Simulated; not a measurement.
# SnCl2 (model cell, started as CdI2 type): from the cell to its phonons, part 3 of 3

Wanted: phonon frequencies of SnCl2 (model cell, started as CdI2 type) and what follows from them.

DFT PBEsol, scalar-relativistic, plane waves, PAW.

So far. Step 4 (Tight relaxation): The largest force component left is 0.41 meV/Å and the pressure is 0.004 GPa, within the tolerances set. The cell now holds 31.57 Å³/atom. Step 5 (Zone-centre response): Before it was imposed, the acoustic sum rule was missed by 8.1e-5 eV/Å² and the charge sum rule by 0.0010 e. Small misses are needed for a sound result but don't prove that mesh and cutoff are converged. The lowest optical mode is real, 57.2 cm⁻¹. The relaxed cell has a = 4.204, c = 6.187 Å (conventional setting).

The structure was built from a prototype and need not be the compound's stable phase.

## (6) Phonons on a q mesh

Stability and thermal properties need the whole zone. Linear response on a 3×3×2 q mesh gives force constants as far as a supercell of that size would, and the tensors from the zone-centre run are typed in so that the long-range dipole term is interpolated apart.

Input file input.yaml:

```yaml
crystal:
  lattice:
    - [4.2044724114, 0.0, 0.0]
    - [-2.1022362057, 3.6411799178, 0.0]
    - [0.0, 0.0, 6.1865968417]
  atoms:
    - { symbol: Sn, position: [0.0, 0.0, 0.0] }
    - { symbol: Cl, position: [0.3333333333, 0.6666666667, 0.2403134684] }
    - { symbol: Cl, position: [0.6666666667, 0.3333333333, 0.7596865316] }
kpoints:
  mp_grid: { grid: [9, 9, 4] }
hamiltonian:
  xc: pbesol
scf:
  occupations: { method: fixed }
output:
  eigenvalues: true
phonons:
  method: dfpt
  qmesh: [3, 3, 2]
  temperatures: { t_max: 1000, t_step: 50 }
  qpath:
    path:
      - [[0.0, 0.0, 0.0], [0.5, 0.0, 0.0], [0.33333333, 0.33333333, 0.0], [0.0, 0.0, 0.0], [0.0, 0.0, 0.5], [0.5, 0.0, 0.5], [0.33333333, 0.33333333, 0.5], [0.0, 0.0, 0.5]]
      - [[0.5, 0.0, 0.5], [0.5, 0.0, 0.0]]
      - [[0.33333333, 0.33333333, 0.5], [0.33333333, 0.33333333, 0.0]]
    npoints: 10
  non_analytic_term:
    high_frequency_dielectric_tensor: [[4.7, 0.0, 0.0], [0.0, 4.7, 0.0], [0.0, 0.0, 2.9756]]
    born_effective_charges:
      - { species: Sn, tensor: [[4.2091, 0.0, 0.0], [0.0, 4.2091, 0.0], [0.0, 0.0, 1.4577]] }
      - { species: Cl, tensor: [[-2.1045, 0.0, 0.0], [0.0, -2.1045, 0.0], [0.0, 0.0, -0.7288]] }
      - { species: Cl, tensor: [[-2.1045, 0.0, 0.0], [0.0, -2.1045, 0.0], [0.0, 0.0, -0.7288]] }
    source: "zone-centre run at this cell"
```

The run is started by

```sh
dft run input.yaml --threads 4 --pin off --max-ram 7168MiB --backend cpu --events-out ev --progress --plain --runs-dir out
```

Numbers of over 12 decimals in the logs are rounded to 6 here.

The log of the run:

```text
Warning: phonons: the dynamical matrix that this run interpolates holds no multipole term above the dipole-dipole one, and a site of this crystal is no centre of inversion, so its interpolated transverse optical and acoustic branches and sound speeds can stay off near Gamma, and the density of states and the thermodynamics with them. What a run solves at a wave vector of phonons.qpoints, Gamma apart, where the deck admits one, is free of this, and under fd what a larger phonons.supercell samples
[...]
Crystal: 3 atoms, lattice volume = 94.712 Å³
Basis set: ecut = 420 eV, 1839 PW (Γ), exchange–correlation on 60×60×90 points (8 copies of the dense FFT grid, shifted against one another)
Bands: 18, of which v1, the nominal top of the filled ones, is band 14 counted from 1 (13 counted from 0)
Symmetry: 12 space group operations
k-points: 43 of 324
[...]
SCF iter   1: F=—  HF=-8074.206285 eV  |F-HF|=—  |Δ(HF+E_count)|=         —  Δρ=3.63e-3  dr2=1.94e-2  ethr=1.77e-3  ⟨swp⟩=5.0  Hψ=3486  notcnv=0  defer=80
[...]
SCF iter   9: F=-8074.199858 eV  HF=-8074.199858 eV  |F-HF|=5.46e-12  |Δ(HF+E_count)|=  3.51e-10  Δρ=5.40e-8  dr2=3.38e-12  ethr=1.00e-12  ⟨swp⟩=10.1  Hψ=5305  notcnv=0
SCF 1 converged in 9 iterations: F = -8074.199858 eV  dr2 = 3.38e-12
[...]
DFPT response loops at q = (0, 0, 0) (fractional): preconditioner auto → none (the input reference at scf.mixing.eps_inf says where Resta's filter doesn't serve); β = 0.50; Broyden in place of MSR1
[...]
WARN: phonons: 15 modes above zero would be rigid motions if what is in doubt were free, and are counted in the zero-point energy, free energy, entropy and heat capacity. With what each adds to F at 1000 K, by the weight of its row in the mesh: 3.04 cm⁻¹ (-0.000 eV; rigid weight 1.000, of which rotation 0.000), 3.04 cm⁻¹ (-0.000 eV; rigid weight 1.000, of which rotation 0.000), 5.16 cm⁻¹ (-0.000 eV; rigid weight 1.000, of which rotation 0.000), 5.68 cm⁻¹ (-0.000 eV; rigid weight 0.999, of which rotation 0.000), 5.68 cm⁻¹ (-0.000 eV; rigid weight 0.999, of which rotation 0.000), 7.62 cm⁻¹ (-0.000 eV; [rest of the remark cut]
SCF converged after 9 iterations
Free energy (F): -8074.199858 eV
[...]
Internal energy: -8074.199858 eV  (E = F + TS)
E sigma→0 (E₀):  -8074.199858 eV
Fermi energy:    2.938800 eV
[...]
--- Band table (eV; the first three rows and the last of 43) ---
  k-point 0: bands = [... 10 lower, 0.6624, 0.6624, 1.2461, 1.6853, 5.1573, 6.8961, 6.8961, 10.0749]
  k-point 1: bands = [... 10 lower, 0.7045, 0.7045, 0.8255, 2.1139, 5.0702, 6.8464, 6.8464, 10.4105]
  k-point 2: bands = [... 10 lower, 0.5758, 0.7305, 0.7305, 2.3756, 4.9755, 6.7983, 6.7983, 11.1796]
  k-point 42: bands = [... 10 lower, -0.4116, 1.0299, 1.0299, 2.9388, 7.0332, 7.0332, 7.4371, 11.2314]
--- Phonons (Γ-DFPT): 4 representative perturbations + reference (Σ response iterations 13) ---
  ASR residual: 7.946e-5 → 0.000e0 eV/Å²; symmetrization residual: 1.172e-5 eV/Å²
  ASR residual per site (eV/Å²): 7.95e-5 2.70e-5 2.70e-5
  Γ frequencies (cm⁻¹): 0.00 0.00 0.00 57.17 57.17 147.38 147.38 172.42 182.27
--- Phonons (arbitrary-q DFPT): 6 irreducible q on the 3×3×2 mesh ---
  q = [0.0000, 0.0000, 0.0000] (star 1, of the zone-centre solve; hermiticity 4.32e-6, symmetrization 4.36e-12): -0.00 -0.00 0.00 57.17 57.17 147.38 147.38 172.42 182.27
  q = [0.0000, 0.0000, -0.5000] (star 1, 4 solved perturbations in 276 linear systems a pass and spin channel, the states on 95 of 324 k-point pairs; hermiticity 3.35e-6, symmetrization 4.18e-11): 9.17 9.17 16.77 61.86 61.86 146.19 146.19 170.69 204.91
  q = [0.0000, 0.3333, 0.0000] (star 6, 6 solved perturbations on 180 of 324 k-point pairs; hermiticity 2.34e-6, symmetrization 1.29e-11): -31.27 21.90 43.55 69.67 73.63 136.37 154.69 172.51 201.54
[...]
sum rule: each row above includes the acoustic sum rule's correction from the zone centre's row sums; it moved no ω² by more than (0.46 cm⁻¹)²
  mesh force constants: q→R imaginary residual 0.00e0; ASR residual 7.946e-5 → 0.000e0 eV/Å²; symmetrization residual 4.441e-15 eV/Å²
  interpolated dispersion: 94 rows × 9 modes
  density of states and harmonic sums: on the 18×18×10 q-mesh, interpolated from the force constants of a 3×3×2 supercell (with the dipole–dipole term of supplied tensors)
  largest difference from the sums on the solved wave vectors: F 2.31e-2 eV, S 4.81e-5 and C_V 2.49e-5 eV/K
  zero-point energy: 0.055636 eV/cell   skipped modes (ω ≤ 0): 250, of them read as no rigid motion or as one in doubt: 247 (7.654e-1 modes/cell left out, lowest -89.86 cm⁻¹)   rigid motions above zero, counted: 15   left out of the sums: 8.52e-2 of the cell's modes: C_V's classical limit lies that fraction below 3 k_B per atom; for a crystal, a wire or a layer, F and S can be off by more, and a phonons.interpolated_qmesh denser along its periods is the remedy for the sampling
```

Run time: 2.8 min. Hardware: 4 threads of Arm Neoverse V1, shared host; peak memory 1 GiB; 11 min of CPU time.

This step gave:

| Item | Value |
| --- | --- |
| sum-rule residual before enforcement | 7.95e-5 eV/Å² |
| lowest frequency on the path | -89.86 cm⁻¹ |
| highest frequency on the path or at a solved wavevector | 217.7 cm⁻¹ |
| lowest mode on the q mesh (acoustic modes at Γ apart) | -73.51 cm⁻¹ |

Frequencies (cm⁻¹) solved at each irreducible wavevector; negative means imaginary. Frequencies by wavevector, by row:

| q in reciprocal lattice units | star | mode 1 | mode 2 | mode 3 | mode 4 | mode 5 | mode 6 | mode 7 | mode 8 | mode 9 |
| --- | --- | --- | --- | --- | --- | --- | --- | --- | --- | --- |
| 0 0 0 | 1 | 0 | 0 | 0 | 57.2 | 57.2 | 147.4 | 147.4 | 172.4 | 182.3 |
| 0 0 -0.5 | 1 | 9.2 | 9.2 | 16.8 | 61.9 | 61.9 | 146.2 | 146.2 | 170.7 | 204.9 |
| 0 0.3333 0 | 6 | -31.3 | 21.9 | 43.5 | 69.7 | 73.6 | 136.4 | 154.7 | 172.5 | 201.5 |
| 0 0.3333 -0.5 | 6 | -32 | 11.1 | 43.1 | 68.8 | 73.9 | 137.3 | 157.7 | 169.8 | 191.8 |
| 0.3333 0.3333 0 | 2 | -73.5 | 53.4 | 73.8 | 73.8 | 98.4 | 98.4 | 156.9 | 156.9 | 185.2 |
| 0.3333 0.3333 -0.5 | 2 | -68.2 | 55.1 | 76.5 | 76.5 | 101.6 | 101.6 | 155.8 | 155.8 | 184 |

Interpolated from a 3×3×2 q mesh, with the LO-TO term (at Γ the limit along the path; where Γ stands inside the path, tables give the limit on arrival). Phonon branches along the path, in cm⁻¹:

| point | branch 1 | branch 2 | branch 3 | branch 4 | branch 5 | branch 6 | branch 7 | branch 8 | branch 9 |
| --- | --- | --- | --- | --- | --- | --- | --- | --- | --- |
| Γ | 0 | 0 | 0 | 57 | 147 | 147 | 172 | 182 | 218 |
| M | -87 | -42 | 52 | 55 | 83 | 140 | 145 | 183 | 192 |
| K | -74 | 53 | 74 | 74 | 98 | 98 | 157 | 157 | 185 |
| Γ | 0 | 0 | 0 | 57 | 147 | 147 | 172 | 182 | 218 |
| A | 9 | 9 | 17 | 62 | 62 | 146 | 146 | 171 | 205 |
| L | -90 | -42 | 55 | 56 | 83 | 140 | 147 | 177 | 194 |
| H | -68 | 55 | 76 | 76 | 102 | 102 | 156 | 156 | 184 |
| A | 9 | 9 | 17 | 62 | 62 | 146 | 146 | 171 | 205 |
| jump to L | -90 | -42 | 55 | 56 | 83 | 140 | 147 | 177 | 194 |
| M | -87 | -42 | 52 | 55 | 83 | 140 | 145 | 183 | 192 |
| jump to H | -68 | 55 | 76 | 76 | 102 | 102 | 156 | 156 | 184 |
| K | -74 | 53 | 74 | 74 | 98 | 98 | 157 | 157 | 185 |

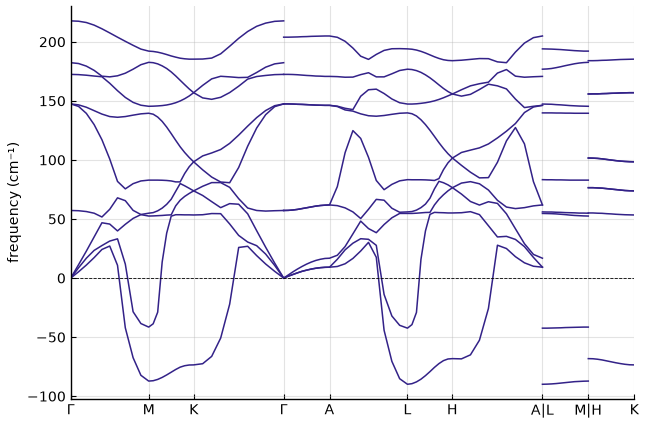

Phonon branches along the path.

The phonon density of states has structure finer than the step of the table below, so its rows give means over 20 cm⁻¹, whole bins alone (the curve runs from -92.5 to 218 cm⁻¹). Peaks (cm⁻¹: height): 27.5: 0.0448, 57.5: 0.114, 82.5: 0.0912, 137.5: 0.0514, 152.5: 0.0599, 172.5: 0.119, 192.5: 0.0662.

Tetrahedra on a 18×18×10 mesh, mean over bins of 5 cm-1. Interpolated from a 3×3×2 q mesh. The phonon density of states by wavenumber; means over each step:

| wavenumber (cm⁻¹) | phonon density of states (1/cm⁻¹/cell) |
| --- | --- |
| -80 | 0.0131 |
| -60 | 0.0103 |
| -40 | 0.00685 |
| -20 | 0.00534 |
| 0 | 0.00640 |
| 20 | 0.0277 |
| 40 | 0.0385 |
| 60 | 0.0760 |
| 80 | 0.0484 |
| 100 | 0.0121 |
| 120 | 0.0281 |
| 140 | 0.0400 |
| 160 | 0.0532 |
| 180 | 0.0517 |
| 200 | 0.0304 |

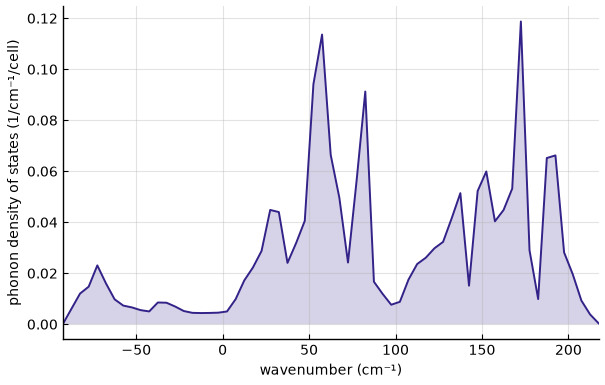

Phonon density of states, plotted against wavenumber.

The partial phonon density of states has structure finer than the step of the table below, so its rows give means over 20 cm⁻¹, whole bins alone (the curve runs from -98 to 234 cm⁻¹). Peaks (cm⁻¹: height): Cl -70.9: 0.0211, 58.4: 0.0453, 81.4: 0.0397, 135.6: 0.0506, 150.2: 0.0519, 171.0: 0.0868, 189.8: 0.0539; Sn 27.1: 0.0298, 54.3: 0.0852, 81.4: 0.0448, 171.0: 0.0187.

Phonopy on the run's constants, 15x15x9 mesh, Gaussian sigma 2.4 cm-1. Interpolated from a 3×3×2 q mesh. Partial phonon density of states against wavenumber; means over each step; values in 1/cm⁻¹/cell:

| wavenumber (cm⁻¹) | Cl | Sn |
| --- | --- | --- |
| -80 | 0.0128 | 6.7e-4 |
| -60 | 0.0101 | 0.00103 |
| -40 | 0.00515 | 0.00145 |
| -20 | 0.00494 | 0.00134 |
| 0 | 0.00114 | 0.00153 |
| 20 | 0.0112 | 0.0177 |
| 40 | 0.0157 | 0.0215 |
| 60 | 0.0310 | 0.0461 |
| 80 | 0.0239 | 0.0251 |
| 100 | 0.00978 | 0.00291 |
| 120 | 0.0245 | 0.00277 |
| 140 | 0.0396 | 0.00150 |
| 160 | 0.0431 | 0.00990 |
| 180 | 0.0423 | 0.00949 |
| 200 | 0.0236 | 0.00653 |
| 220 | 8.7e-4 | 4.8e-4 |

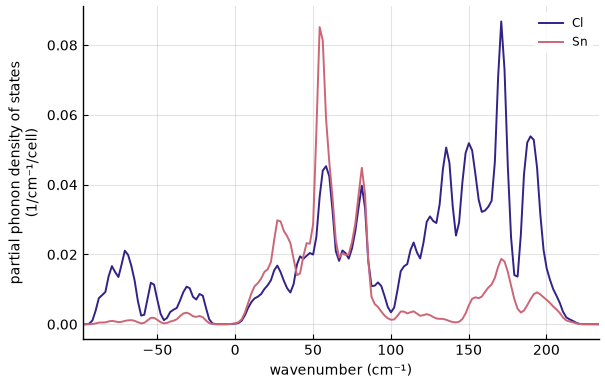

Partial phonon density of states, plotted against wavenumber.

Symmetry leaves 6 wavevectors to solve. The lowest mode among them, the acoustic zeros apart, lies at q = (0.333, 0.333, 0) and is imaginary, 73.5i cm⁻¹, so the energy falls along it. Between them the interpolated path dips to 90i cm⁻¹.

## (7) Isotope substitution, element Cl, natural mass 35.45 amu

An isotope changes the mass and not the force constants, so no new electronic calculation is needed; the shifts show which modes move this element.

The same force constants with the mass of Cl changed from 35.450 to 36.966 u (phonopy, no LO-TO term). Both lists are sorted by frequency; levels can cross, so a row need not hold one and the same mode. Modes under 3 cm⁻¹ are left out. Isotope shifts, by row:

| q | rank | natural mass (cm⁻¹) | changed mass (cm⁻¹) |
| --- | --- | --- | --- |
| 0 0 0 | 4 | 57.17 | 56.43 |
| 0 0 0 | 5 | 57.17 | 56.43 |
| 0 0 0 | 6 | 147.4 | 144.3 |
| 0 0 0 | 7 | 147.4 | 144.3 |
| 0 0 0 | 8 | 172.4 | 168.8 |
| 0 0 0 | 9 | 182.3 | 179.9 |
| 0 0 -0.5 | 1 | 9.17 | 9.11 |
| 0 0 -0.5 | 2 | 9.17 | 9.11 |
| 0 0 -0.5 | 3 | 16.77 | 16.64 |
| 0 0 -0.5 | 4 | 61.86 | 60.98 |
| 0 0 -0.5 | 5 | 61.86 | 60.98 |
| 0 0 -0.5 | 6 | 146.2 | 143.2 |
| 0 0 -0.5 | 7 | 146.2 | 143.2 |
| 0 0 -0.5 | 8 | 170.7 | 167.2 |
| 0 0 -0.5 | 9 | 204.9 | 202.2 |
| 0 0.3333 0 | 1 | -31.27 | -30.83 |
| 0 0.3333 0 | 2 | 21.9 | 21.58 |
| 0 0.3333 0 | 3 | 43.55 | 43.27 |
| 0 0.3333 0 | 4 | 69.67 | 68.79 |
| 0 0.3333 0 | 5 | 73.63 | 73.16 |
| 0 0.3333 0 | 6 | 136.4 | 133.6 |
| 0 0.3333 0 | 7 | 154.7 | 151.9 |
| 0 0.3333 0 | 8 | 172.5 | 169.4 |
| 0 0.3333 0 | 9 | 201.5 | 198.7 |
| 0 0.3333 -0.5 | 1 | -32.03 | -31.57 |
| 0 0.3333 -0.5 | 2 | 11.08 | 10.9 |
| 0 0.3333 -0.5 | 3 | 43.1 | 42.89 |
| 0 0.3333 -0.5 | 4 | 68.78 | 67.9 |
| 0 0.3333 -0.5 | 5 | 73.91 | 73.45 |
| 0 0.3333 -0.5 | 6 | 137.3 | 134.5 |
| 0 0.3333 -0.5 | 7 | 157.7 | 155 |
| 0 0.3333 -0.5 | 8 | 169.8 | 167.1 |
| 0 0.3333 -0.5 | 9 | 191.8 | 188.7 |

A mode of this element alone would shift by -2.07 %. The highest zone-centre frequency without the field goes from 182.3 to 179.9 cm⁻¹ (-1.3 %). The product of the frequency ratios over all optical modes at Γ is 0.903; the product rule, (m/m′)^(3k/2) (M′/M)^(3/2) with k = 2 such atoms and M the mass of the cell, gives 0.903.

## (8) Isotope substitution, element Sn, natural mass 118.71 amu

The same for Sn, from 118.71 to 123.91 u.

The same force constants with the mass of Sn changed from 118.710 to 123.905 u (phonopy, no LO-TO term). Both lists are sorted by frequency; levels can cross, so a row need not hold one and the same mode. Modes under 3 cm⁻¹ are left out. Isotope shifts, by row:

| q | rank | natural mass (cm⁻¹) | changed mass (cm⁻¹) |
| --- | --- | --- | --- |
| 0 0 0 | 4 | 57.17 | 56.72 |
| 0 0 0 | 5 | 57.17 | 56.72 |
| 0 0 0 | 6 | 147.4 | 147.4 |
| 0 0 0 | 7 | 147.4 | 147.4 |
| 0 0 0 | 8 | 172.4 | 172.4 |
| 0 0 0 | 9 | 182.3 | 180.8 |
| 0 0 -0.5 | 1 | 9.17 | 9.04 |
| 0 0 -0.5 | 2 | 9.17 | 9.04 |
| 0 0 -0.5 | 3 | 16.77 | 16.55 |
| 0 0 -0.5 | 4 | 61.86 | 61.46 |
| 0 0 -0.5 | 5 | 61.86 | 61.46 |
| 0 0 -0.5 | 6 | 146.2 | 146.2 |
| 0 0 -0.5 | 7 | 146.2 | 146.2 |
| 0 0 -0.5 | 8 | 170.7 | 170.7 |
| 0 0 -0.5 | 9 | 204.9 | 203.3 |
| 0 0.3333 0 | 1 | -31.27 | -31.04 |
| 0 0.3333 0 | 2 | 21.9 | 21.75 |
| 0 0.3333 0 | 3 | 43.55 | 42.91 |
| 0 0.3333 0 | 4 | 69.67 | 69.07 |
| 0 0.3333 0 | 5 | 73.63 | 72.53 |
| 0 0.3333 0 | 6 | 136.4 | 136.4 |
| 0 0.3333 0 | 7 | 154.7 | 154.3 |
| 0 0.3333 0 | 8 | 172.5 | 172 |
| 0 0.3333 0 | 9 | 201.5 | 200.2 |
| 0 0.3333 -0.5 | 1 | -32.03 | -31.82 |
| 0 0.3333 -0.5 | 2 | 11.08 | 11.02 |
| 0 0.3333 -0.5 | 3 | 43.1 | 42.41 |
| 0 0.3333 -0.5 | 4 | 68.78 | 68.21 |
| 0 0.3333 -0.5 | 5 | 73.91 | 72.8 |
| 0 0.3333 -0.5 | 6 | 137.3 | 137.3 |
| 0 0.3333 -0.5 | 7 | 157.7 | 157.2 |
| 0 0.3333 -0.5 | 8 | 169.8 | 169 |
| 0 0.3333 -0.5 | 9 | 191.8 | 191 |

A mode of this element alone would shift by -2.12 %. The highest zone-centre frequency without the field goes from 182.3 to 180.8 cm⁻¹ (-0.8 %). The product of the frequency ratios over all optical modes at Γ is 0.977; the product rule, (m/m′)^(3k/2) (M′/M)^(3/2) with k = 1 such atoms and M the mass of the cell, gives 0.977.

## (9) What came out

```json
{
  "space group after relaxation (within 0.01 Å)": "P-3m1",
  "volume per atom": "31.6 Å³",
  "gap on the k-mesh": "2.04 eV",
  "highest optical mode at the zone centre (no LO-TO term)": "182 cm⁻¹",
  "top of the zone-centre spectrum with the field": "218 cm⁻¹",
  "lowest optical zone-centre mode": "57.2 cm⁻¹",
  "mean high-frequency dielectric constant": "4.13",
  "mean static dielectric constant": "46.7",
  "largest Born charge (third of the trace)": "3.29 e",
  "lowest mode on the q mesh (acoustic modes at Γ apart)": "-73.5 cm⁻¹",
  "highest frequency on the path or at a solved wavevector": "218 cm⁻¹",
  "imaginary modes on the 3×3×2 q mesh": "yes"
}
```

**Reading.** Modes are clearly imaginary (beyond 10i cm⁻¹) at 4 of the 6 irreducible wavevectors, most at q = (0.333, 0.333, 0) (73.5i cm⁻¹), so this structure is not a minimum of the energy. Without the field, the optical modes at Γ span 57 to 182 cm⁻¹. With the macroscopic field of the longitudinal modes the top of the zone-centre spectrum lies at 218 cm⁻¹, against 182 cm⁻¹ without it. Lattice motion raises the mean dielectric constant from 4.125 to 46.67. The strongest infrared line is at 57 cm⁻¹. Averaged over orientations, the strongest Raman line at 532 nm and 300 K is at 172 cm⁻¹. The tensors are the static, non-resonant ones, while 532 nm light (2.33 eV) lies above the computed gap. The program warns that the interpolation holds no quadrupole term, so branches close to Γ can be off in this crystal. Spin-orbit coupling is left out, which can matter for the heavy elements here. The starting cell was built on a prototype and not taken from a measurement, so the phase need not exist. These are harmonic frequencies at zero temperature: anharmonic shifts, linewidths and thermal expansion are left out.

[Logs are printed without paths, hosts, clocks, repeated set-up lines and the standing remarks that a program may print on its own settings, such as how far it seeks lower states.]

[Hosts, paths, dates, database ids (printed as entryN), source tags and the programs' standing remarks are cut or masked in the printed files.]
